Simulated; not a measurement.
## Ge$_{3}$H$_{7}$F: molecular dynamics (part 1 of 3)

- system: Ge$_{3}$H$_{7}$F
- method: RKS PBE/def2-SVP

It belongs to a series of runs on one base structure; here: dynamics from the highest image of the converged band. Figures and captions count atoms from 1; the log counts them from 0 in places.

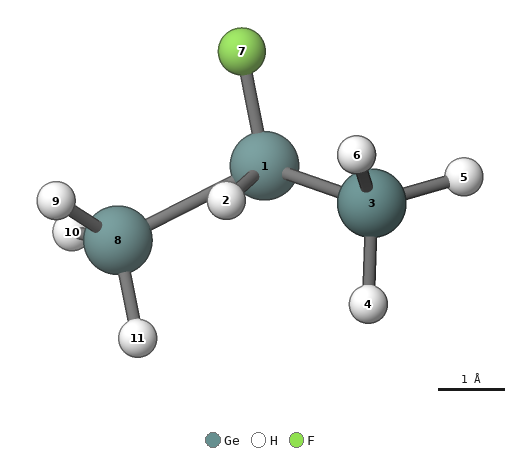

Figure 1. The starting structure (ball-and-stick view, seen at a tilt; atoms are numbered from 1 in the order of the input). Sticks mark near contacts. Bond lengths as drawn: F–Ge 1.79 Å, Ge–Ge 2.52 Å and Ge–H 1.55 to 1.75 Å.

## Input
```yaml
crystal:
  periodic: [false, false, false]
  atoms:
    - { symbol: Ge, position_ang: [0.208567, 0.231481, -0.776852] }
    - { symbol: H, position_ang: [0.50603, -0.911026, 0.512548] }
    - { symbol: Ge, position_ang: [2.468649, 0.133888, 0.325586] }
    - { symbol: H, position_ang: [3.132791, -1.194079, -0.122364] }
    - { symbol: H, position_ang: [3.274083, 1.332468, -0.257638] }
    - { symbol: H, position_ang: [2.452022, 0.26024, 1.86942] }
    - { symbol: F, position_ang: [-0.717425, 1.404789, 0.209578] }
    - { symbol: Ge, position_ang: [-1.087012, -1.92003, -0.587856] }
    - { symbol: H, position_ang: [-1.734748, -2.200937, 0.79139] }
    - { symbol: H, position_ang: [-2.224454, -1.813473, -1.647847] }
    - { symbol: H, position_ang: [-0.109904, -3.053525, -0.993867] }
basis:
  gaussian: { orbitals: def2-SVP }
hamiltonian:
  xc: pbe
md:
  timestep: 0.5
  n_steps: 200
  ensemble: nve
  temperature: 100.0
  initial_velocities: maxwell_boltzmann
  seed: 3357
```

Run on 4 threads of Intel Xeon (Sapphire Rapids), 16 GiB of memory available, shared host.

Launched with:
```bash
dft run input.yaml --threads 4 --pin off --max-ram 5120MiB --backend cpu --events-out ev --progress --plain --runs-dir out
```

## Log
```
Engine: dft, x86_64-unknown-linux-gnu
Functional definition: PBE
  parameter kappa = 0.804
  parameter beta = 0.06672455060314922
  exchange = pbe_x(kappa = kappa, mu = beta*pi^2/3)
  correlation = pbe_c(beta = beta)
1607 factors; their error is unknown
mean field evaluation 1: about -172329.7655 eV, gradient 4.8e1 eV
mean field evaluation 2: about -172309.3942 eV, gradient 1.2e2 eV
mean field evaluation 4: about -172332.9541 eV, gradient 7.3e0 eV
mean field evaluation 8: about -172333.0864 eV, gradient 1.6e-1 eV
mean field evaluation 16: about -172332.9779 eV, gradient 1.6e-4 eV
mean field -172332.97785697 eV, -6333.1201247557 hartree, gradient 4.9e-5 eV, S^2 0.000000; 0 other end points of the search recorded, 0 dependent functions left out
the calculation of the forces begins
reference -172332.97789913 eV, -6333.1201263053 hartree; 56, 56 occupied and 89, 89 virtual orbitals, 1607 factors
md step     0: t =     0.00 fs  T =   100.0 K  F+E_penalty+E_count = -172332.97785697 eV  E_kin = 0.116334 eV  conserved = -172332.86152297 eV  (28 SCF iters)
these checks for a lower state are left out or cut short: starts, cluster_reference, orbital_swaps, neighbouring_geometries, increment
1607 factors; their error is unknown
mean field -172332.97663765 eV, -6333.1200799467 hartree, gradient 5.4e-5 eV, S^2 0.000000; 0 other end points of the search recorded, 0 dependent functions left out
the calculation of the forces begins
reference -172332.97667982 eV, -6333.1200814963 hartree; 56, 56 occupied and 89, 89 virtual orbitals, 1607 factors
md step     1: t =     0.50 fs  T =    99.0 K  F+E_penalty+E_count = -172332.97663765 eV  E_kin = 0.115130 eV  conserved = -172332.86150762 eV  (28 SCF iters)
[... from here on the SCF iterations and repeated set-up lines of each step are left out, up to the last step ...]
md step     2: t =     1.00 fs  T =    95.9 K  F+E_penalty+E_count = -172332.97301124 eV  E_kin = 0.111536 eV  conserved = -172332.86147554 eV  (27 SCF iters)
md step     3: t =     1.50 fs  T =    91.1 K  F+E_penalty+E_count = -172332.96746694 eV  E_kin = 0.106035 eV  conserved = -172332.86143219 eV  (27 SCF iters)
md step     4: t =     2.00 fs  T =    85.4 K  F+E_penalty+E_count = -172332.96067903 eV  E_kin = 0.099295 eV  conserved = -172332.86138377 eV  (27 SCF iters)
md step     5: t =     2.50 fs  T =    79.1 K  F+E_penalty+E_count = -172332.95340757 eV  E_kin = 0.092071 eV  conserved = -172332.86133639 eV  (27 SCF iters)
md step     6: t =     3.00 fs  T =    73.2 K  F+E_penalty+E_count = -172332.94639931 eV  E_kin = 0.085103 eV  conserved = -172332.86129586 eV  (27 SCF iters)
md step     7: t =     3.50 fs  T =    67.9 K  F+E_penalty+E_count = -172332.94029769 eV  E_kin = 0.079032 eV  conserved = -172332.86126593 eV  (27 SCF iters)
md step     8: t =     4.00 fs  T =    63.9 K  F+E_penalty+E_count = -172332.93557476 eV  E_kin = 0.074325 eV  conserved = -172332.86125006 eV  (23 SCF iters)
md step     9: t =     4.50 fs  T =    61.2 K  F+E_penalty+E_count = -172332.93248296 eV  E_kin = 0.071234 eV  conserved = -172332.86124925 eV  (23 SCF iters)
md step    10: t =     5.00 fs  T =    60.0 K  F+E_penalty+E_count = -172332.93103608 eV  E_kin = 0.069773 eV  conserved = -172332.86126309 eV  (23 SCF iters)
md step    11: t =     5.50 fs  T =    59.9 K  F+E_penalty+E_count = -172332.93101642 eV  E_kin = 0.069726 eV  conserved = -172332.86129013 eV  (28 SCF iters)
md step    12: t =     6.00 fs  T =    60.8 K  F+E_penalty+E_count = -172332.93200490 eV  E_kin = 0.070679 eV  conserved = -172332.86132568 eV  (27 SCF iters)
md step    13: t =     6.50 fs  T =    62.0 K  F+E_penalty+E_count = -172332.93344018 eV  E_kin = 0.072074 eV  conserved = -172332.86136602 eV  (27 SCF iters)
md step    14: t =     7.00 fs  T =    63.0 K  F+E_penalty+E_count = -172332.93469005 eV  E_kin = 0.073284 eV  conserved = -172332.86140581 eV  (27 SCF iters)
md step    15: t =     7.50 fs  T =    63.4 K  F+E_penalty+E_count = -172332.93513865 eV  E_kin = 0.073700 eV  conserved = -172332.86143848 eV  (27 SCF iters)
md step    16: t =     8.00 fs  T =    62.6 K  F+E_penalty+E_count = -172332.93428274 eV  E_kin = 0.072823 eV  conserved = -172332.86145978 eV  (27 SCF iters)
md step    17: t =     8.50 fs  T =    60.5 K  F+E_penalty+E_count = -172332.93181584 eV  E_kin = 0.070352 eV  conserved = -172332.86146392 eV  (27 SCF iters)
md step    18: t =     9.00 fs  T =    57.0 K  F+E_penalty+E_count = -172332.92770326 eV  E_kin = 0.066255 eV  conserved = -172332.86144824 eV  (27 SCF iters)
md step    19: t =     9.50 fs  T =    52.3 K  F+E_penalty+E_count = -172332.92221937 eV  E_kin = 0.060806 eV  conserved = -172332.86141339 eV  (27 SCF iters)
md step    20: t =    10.00 fs  T =    46.9 K  F+E_penalty+E_count = -172332.91593766 eV  E_kin = 0.054574 eV  conserved = -172332.86136355 eV  (28 SCF iters)
md step    21: t =    10.50 fs  T =    41.6 K  F+E_penalty+E_count = -172332.90966363 eV  E_kin = 0.048357 eV  conserved = -172332.86130670 eV  (29 SCF iters)
md step    22: t =    11.00 fs  T =    37.0 K  F+E_penalty+E_count = -172332.90431028 eV  E_kin = 0.043058 eV  conserved = -172332.86125255 eV  (24 SCF iters)
md step    23: t =    11.50 fs  T =    34.0 K  F+E_penalty+E_count = -172332.90073730 eV  E_kin = 0.039525 eV  conserved = -172332.86121255 eV  (24 SCF iters)
md step    24: t =    12.00 fs  T =    33.0 K  F+E_penalty+E_count = -172332.89957898 eV  E_kin = 0.038384 eV  conserved = -172332.86119514 eV  (24 SCF iters)
md step    25: t =    12.50 fs  T =    34.3 K  F+E_penalty+E_count = -172332.90110925 eV  E_kin = 0.039904 eV  conserved = -172332.86120484 eV  (23 SCF iters)
md step    26: t =    13.00 fs  T =    37.8 K  F+E_penalty+E_count = -172332.90517437 eV  E_kin = 0.043934 eV  conserved = -172332.86124019 eV  (24 SCF iters)
md step    27: t =    13.50 fs  T =    42.9 K  F+E_penalty+E_count = -172332.91121594 eV  E_kin = 0.049922 eV  conserved = -172332.86129428 eV  (23 SCF iters)
md step    28: t =    14.00 fs  T =    49.0 K  F+E_penalty+E_count = -172332.91837773 eV  E_kin = 0.057021 eV  conserved = -172332.86135668 eV  (27 SCF iters)
md step    29: t =    14.50 fs  T =    55.2 K  F+E_penalty+E_count = -172332.92566794 eV  E_kin = 0.064252 eV  conserved = -172332.86141599 eV  (28 SCF iters)
md step    30: t =    15.00 fs  T =    60.8 K  F+E_penalty+E_count = -172332.93213649 eV  E_kin = 0.070674 eV  conserved = -172332.86146236 eV  (28 SCF iters)
md step    31: t =    15.50 fs  T =    64.9 K  F+E_penalty+E_count = -172332.93702856 eV  E_kin = 0.075539 eV  conserved = -172332.86148984 eV  (28 SCF iters)
md step    32: t =    16.00 fs  T =    67.4 K  F+E_penalty+E_count = -172332.93988520 eV  E_kin = 0.078389 eV  conserved = -172332.86149593 eV  (28 SCF iters)
md step    33: t =    16.50 fs  T =    68.0 K  F+E_penalty+E_count = -172332.94058387 eV  E_kin = 0.079102 eV  conserved = -172332.86148210 eV  (27 SCF iters)
md step    34: t =    17.00 fs  T =    66.9 K  F+E_penalty+E_count = -172332.93932033 eV  E_kin = 0.077868 eV  conserved = -172332.86145270 eV  (27 SCF iters)
md step    35: t =    17.50 fs  T =    64.6 K  F+E_penalty+E_count = -172332.93654582 eV  E_kin = 0.075133 eV  conserved = -172332.86141301 eV  (27 SCF iters)
md step    36: t =    18.00 fs  T =    61.5 K  F+E_penalty+E_count = -172332.93287925 eV  E_kin = 0.071510 eV  conserved = -172332.86136923 eV  (28 SCF iters)
md step    37: t =    18.50 fs  T =    58.2 K  F+E_penalty+E_count = -172332.92900744 eV  E_kin = 0.067680 eV  conserved = -172332.86132755 eV  (28 SCF iters)
md step    38: t =    19.00 fs  T =    55.3 K  F+E_penalty+E_count = -172332.92558799 eV  E_kin = 0.064295 eV  conserved = -172332.86129312 eV  (24 SCF iters)
md step    39: t =    19.50 fs  T =    53.2 K  F+E_penalty+E_count = -172332.92316562 eV  E_kin = 0.061896 eV  conserved = -172332.86127001 eV  (23 SCF iters)
md step    40: t =    20.00 fs  T =    52.3 K  F+E_penalty+E_count = -172332.92210738 eV  E_kin = 0.060847 eV  conserved = -172332.86126065 eV  (24 SCF iters)
md step    41: t =    20.50 fs  T =    52.7 K  F+E_penalty+E_count = -172332.92256215 eV  E_kin = 0.061296 eV  conserved = -172332.86126596 eV  (24 SCF iters)
md step    42: t =    21.00 fs  T =    54.3 K  F+E_penalty+E_count = -172332.92444548 eV  E_kin = 0.063160 eV  conserved = -172332.86128515 eV  (23 SCF iters)
md step    43: t =    21.50 fs  T =    56.8 K  F+E_penalty+E_count = -172332.92745125 eV  E_kin = 0.066135 eV  conserved = -172332.86131633 eV  (24 SCF iters)
md step    44: t =    22.00 fs  T =    59.9 K  F+E_penalty+E_count = -172332.93108659 eV  E_kin = 0.069731 eV  conserved = -172332.86135545 eV  (29 SCF iters)
md step    45: t =    22.50 fs  T =    63.0 K  F+E_penalty+E_count = -172332.93473190 eV  E_kin = 0.073334 eV  conserved = -172332.86139800 eV  (27 SCF iters)
md step    46: t =    23.00 fs  T =    65.6 K  F+E_penalty+E_count = -172332.93771686 eV  E_kin = 0.076278 eV  conserved = -172332.86143848 eV  (26 SCF iters)
md step    47: t =    23.50 fs  T =    67.0 K  F+E_penalty+E_count = -172332.93940980 eV  E_kin = 0.077939 eV  conserved = -172332.86147075 eV  (26 SCF iters)
md step    48: t =    24.00 fs  T =    66.9 K  F+E_penalty+E_count = -172332.93931209 eV  E_kin = 0.077823 eV  conserved = -172332.86148899 eV  (27 SCF iters)
md step    49: t =    24.50 fs  T =    65.0 K  F+E_penalty+E_count = -172332.93714637 eV  E_kin = 0.075657 eV  conserved = -172332.86148914 eV  (26 SCF iters)
md step    50: t =    25.00 fs  T =    61.4 K  F+E_penalty+E_count = -172332.93292386 eV  E_kin = 0.071454 eV  conserved = -172332.86146965 eV  (26 SCF iters)
md step    51: t =    25.50 fs  T =    56.3 K  F+E_penalty+E_count = -172332.92697467 eV  E_kin = 0.065544 eV  conserved = -172332.86143081 eV  (26 SCF iters)
md step    52: t =    26.00 fs  T =    50.3 K  F+E_penalty+E_count = -172332.91993197 eV  E_kin = 0.058555 eV  conserved = -172332.86137708 eV  (26 SCF iters)
md step    53: t =    26.50 fs  T =    44.1 K  F+E_penalty+E_count = -172332.91265673 eV  E_kin = 0.051340 eV  conserved = -172332.86131702 eV  (26 SCF iters)
md step    54: t =    27.00 fs  T =    38.6 K  F+E_penalty+E_count = -172332.90610738 eV  E_kin = 0.044847 eV  conserved = -172332.86126049 eV  (24 SCF iters)
md step    55: t =    27.50 fs  T =    34.3 K  F+E_penalty+E_count = -172332.90117836 eV  E_kin = 0.039960 eV  conserved = -172332.86121848 eV  (24 SCF iters)
md step    56: t =    28.00 fs  T =    32.1 K  F+E_penalty+E_count = -172332.89853379 eV  E_kin = 0.037335 eV  conserved = -172332.86119897 eV  (23 SCF iters)
md step    57: t =    28.50 fs  T =    32.0 K  F+E_penalty+E_count = -172332.89848120 eV  E_kin = 0.037275 eV  conserved = -172332.86120575 eV  (23 SCF iters)
md step    58: t =    29.00 fs  T =    34.1 K  F+E_penalty+E_count = -172332.90091430 eV  E_kin = 0.039677 eV  conserved = -172332.86123692 eV  (23 SCF iters)
md step    59: t =    29.50 fs  T =    37.9 K  F+E_penalty+E_count = -172332.90534199 eV  E_kin = 0.044056 eV  conserved = -172332.86128566 eV  (24 SCF iters)
md step    60: t =    30.00 fs  T =    42.7 K  F+E_penalty+E_count = -172332.91099406 eV  E_kin = 0.049652 eV  conserved = -172332.86134193 eV  (23 SCF iters)
md step    61: t =    30.50 fs  T =    47.8 K  F+E_penalty+E_count = -172332.91697561 eV  E_kin = 0.055580 eV  conserved = -172332.86139516 eV  (26 SCF iters)
md step    62: t =    31.00 fs  T =    52.4 K  F+E_penalty+E_count = -172332.92243156 eV  E_kin = 0.060995 eV  conserved = -172332.86143651 eV  (27 SCF iters)
md step    63: t =    31.50 fs  T =    56.1 K  F+E_penalty+E_count = -172332.92668729 eV  E_kin = 0.065226 eV  conserved = -172332.86146133 eV  (28 SCF iters)
md step    64: t =    32.00 fs  T =    58.3 K  F+E_penalty+E_count = -172332.92933648 eV  E_kin = 0.067870 eV  conserved = -172332.86146606 eV  (28 SCF iters)
md step    65: t =    32.50 fs  T =    59.2 K  F+E_penalty+E_count = -172332.93028134 eV  E_kin = 0.068828 eV  conserved = -172332.86145300 eV  (27 SCF iters)
md step    66: t =    33.00 fs  T =    58.7 K  F+E_penalty+E_count = -172332.92971189 eV  E_kin = 0.068287 eV  conserved = -172332.86142529 eV  (27 SCF iters)
md step    67: t =    33.50 fs  T =    57.3 K  F+E_penalty+E_count = -172332.92805244 eV  E_kin = 0.066664 eV  conserved = -172332.86138845 eV  (28 SCF iters)
md step    68: t =    34.00 fs  T =    55.5 K  F+E_penalty+E_count = -172332.92587906 eV  E_kin = 0.064531 eV  conserved = -172332.86134793 eV  (27 SCF iters)
md step    69: t =    34.50 fs  T =    53.7 K  F+E_penalty+E_count = -172332.92382924 eV  E_kin = 0.062520 eV  conserved = -172332.86130932 eV  (28 SCF iters)
md step    70: t =    35.00 fs  T =    52.6 K  F+E_penalty+E_count = -172332.92251148 eV  E_kin = 0.061234 eV  conserved = -172332.86127781 eV  (23 SCF iters)
md step    71: t =    35.50 fs  T =    52.6 K  F+E_penalty+E_count = -172332.92242466 eV  E_kin = 0.061167 eV  conserved = -172332.86125730 eV  (24 SCF iters)
md step    72: t =    36.00 fs  T =    53.8 K  F+E_penalty+E_count = -172332.92389481 eV  E_kin = 0.062644 eV  conserved = -172332.86125037 eV  (24 SCF iters)
md step    73: t =    36.50 fs  T =    56.5 K  F+E_penalty+E_count = -172332.92703301 eV  E_kin = 0.065775 eV  conserved = -172332.86125798 eV  (23 SCF iters)
md step    74: t =    37.00 fs  T =    60.5 K  F+E_penalty+E_count = -172332.93171808 eV  E_kin = 0.070438 eV  conserved = -172332.86127971 eV  (24 SCF iters)
md step    75: t =    37.50 fs  T =    65.6 K  F+E_penalty+E_count = -172332.93760457 eV  E_kin = 0.076291 eV  conserved = -172332.86131359 eV  (23 SCF iters)
md step    76: t =    38.00 fs  T =    71.2 K  F+E_penalty+E_count = -172332.94415605 eV  E_kin = 0.082800 eV  conserved = -172332.86135594 eV  (27 SCF iters)
md step    77: t =    38.50 fs  T =    76.8 K  F+E_penalty+E_count = -172332.95070302 eV  E_kin = 0.089301 eV  conserved = -172332.86140220 eV  (27 SCF iters)
md step    78: t =    39.00 fs  T =    81.7 K  F+E_penalty+E_count = -172332.95651911 eV  E_kin = 0.095073 eV  conserved = -172332.86144645 eV  (27 SCF iters)
md step    79: t =    39.50 fs  T =    85.5 K  F+E_penalty+E_count = -172332.96091289 eV  E_kin = 0.099430 eV  conserved = -172332.86148270 eV  (28 SCF iters)
md step    80: t =    40.00 fs  T =    87.5 K  F+E_penalty+E_count = -172332.96332412 eV  E_kin = 0.101819 eV  conserved = -172332.86150500 eV  (27 SCF iters)
md step    81: t =    40.50 fs  T =    87.6 K  F+E_penalty+E_count = -172332.96341572 eV  E_kin = 0.101907 eV  conserved = -172332.86150920 eV  (27 SCF iters)
md step    82: t =    41.00 fs  T =    85.7 K  F+E_penalty+E_count = -172332.96114415 eV  E_kin = 0.099651 eV  conserved = -172332.86149314 eV  (27 SCF iters)
md step    83: t =    41.50 fs  T =    82.0 K  F+E_penalty+E_count = -172332.95679339 eV  E_kin = 0.095337 eV  conserved = -172332.86145638 eV  (27 SCF iters)
md step    84: t =    42.00 fs  T =    77.0 K  F+E_penalty+E_count = -172332.95096336 eV  E_kin = 0.089559 eV  conserved = -172332.86140404 eV  (27 SCF iters)
md step    85: t =    42.50 fs  T =    71.5 K  F+E_penalty+E_count = -172332.94449457 eV  E_kin = 0.083150 eV  conserved = -172332.86134452 eV  (27 SCF iters)
md step    86: t =    43.00 fs  T =    66.2 K  F+E_penalty+E_count = -172332.93833981 eV  E_kin = 0.077052 eV  conserved = -172332.86128740 eV  (28 SCF iters)
md step    87: t =    43.50 fs  T =    62.0 K  F+E_penalty+E_count = -172332.93340378 eV  E_kin = 0.072160 eV  conserved = -172332.86124378 eV  (23 SCF iters)
md step    88: t =    44.00 fs  T =    59.4 K  F+E_penalty+E_count = -172332.93037609 eV  E_kin = 0.069154 eV  conserved = -172332.86122176 eV  (24 SCF iters)
md step    89: t =    44.50 fs  T =    58.8 K  F+E_penalty+E_count = -172332.92960375 eV  E_kin = 0.068378 eV  conserved = -172332.86122525 eV  (28 SCF iters)
md step    90: t =    45.00 fs  T =    60.0 K  F+E_penalty+E_count = -172332.93103152 eV  E_kin = 0.069779 eV  conserved = -172332.86125241 eV  (24 SCF iters)
md step    91: t =    45.50 fs  T =    62.7 K  F+E_penalty+E_count = -172332.93422815 eV  E_kin = 0.072931 eV  conserved = -172332.86129689 eV  (28 SCF iters)
md step    92: t =    46.00 fs  T =    66.3 K  F+E_penalty+E_count = -172332.93848750 eV  E_kin = 0.077138 eV  conserved = -172332.86134904 eV  (27 SCF iters)
md step    93: t =    46.50 fs  T =    70.1 K  F+E_penalty+E_count = -172332.94297986 eV  E_kin = 0.081581 eV  conserved = -172332.86139934 eV  (26 SCF iters)
md step    94: t =    47.00 fs  T =    73.5 K  F+E_penalty+E_count = -172332.94691025 eV  E_kin = 0.085473 eV  conserved = -172332.86143769 eV  (27 SCF iters)
md step    95: t =    47.50 fs  T =    75.8 K  F+E_penalty+E_count = -172332.94966048 eV  E_kin = 0.088201 eV  conserved = -172332.86145931 eV  (27 SCF iters)
md step    96: t =    48.00 fs  T =    76.9 K  F+E_penalty+E_count = -172332.95087597 eV  E_kin = 0.089415 eV  conserved = -172332.86146116 eV  (26 SCF iters)
md step    97: t =    48.50 fs  T =    76.6 K  F+E_penalty+E_count = -172332.95050504 eV  E_kin = 0.089060 eV  conserved = -172332.86144528 eV  (27 SCF iters)
md step    98: t =    49.00 fs  T =    75.1 K  F+E_penalty+E_count = -172332.94878085 eV  E_kin = 0.087366 eV  conserved = -172332.86141509 eV  (27 SCF iters)
md step    99: t =    49.50 fs  T =    72.9 K  F+E_penalty+E_count = -172332.94616807 eV  E_kin = 0.084792 eV  conserved = -172332.86137625 eV  (27 SCF iters)
md step   100: t =    50.00 fs  T =    70.4 K  F+E_penalty+E_count = -172332.94328039 eV  E_kin = 0.081947 eV  conserved = -172332.86133381 eV  (27 SCF iters)
md step   101: t =    50.50 fs  T =    68.3 K  F+E_penalty+E_count = -172332.94079066 eV  E_kin = 0.079497 eV  conserved = -172332.86129373 eV  (28 SCF iters)
md step   102: t =    51.00 fs  T =    67.1 K  F+E_penalty+E_count = -172332.93933731 eV  E_kin = 0.078076 eV  conserved = -172332.86126117 eV  (28 SCF iters)
md step   103: t =    51.50 fs  T =    67.2 K  F+E_penalty+E_count = -172332.93944144 eV  E_kin = 0.078201 eV  conserved = -172332.86124036 eV  (27 SCF iters)
md step   104: t =    52.00 fs  T =    68.9 K  F+E_penalty+E_count = -172332.94143989 eV  E_kin = 0.080206 eV  conserved = -172332.86123429 eV  (27 SCF iters)
md step   105: t =    52.50 fs  T =    72.4 K  F+E_penalty+E_count = -172332.94543938 eV  E_kin = 0.084196 eV  conserved = -172332.86124381 eV  (27 SCF iters)
```

Time and hardware: the PBE/def2-SVP dynamics run behind this (11 atoms in its input) took 3.6 min of wall time on 4 threads of Intel Xeon Platinum 8488C (Sapphire Rapids). The machine was shared, so the time is rough. The program was a development build.
